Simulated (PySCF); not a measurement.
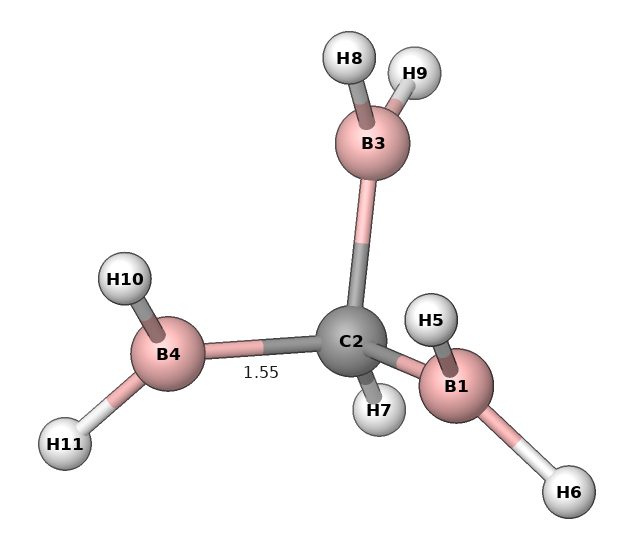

Bond lengths are marked in Å; every bond is drawn as one stick. The geometry was computed by an optimisation with PBE0-D3(BJ)/def2-SVP. No frequency run is at hand to confirm it as a minimum.

Which of the marked bonds are single, double, triple or aromatic?

Answer. C2–B4 single.

Give the structure as SMILES.

Answer. BC(B)B

Time and hardware: the PBE0-D3(BJ)/def2-SVP geometry optimisation behind this (11 atoms in its input) took 15 s on one thread of Arm Neoverse V2, with a peak memory of 0.39 GiB. The host was shared with other jobs.
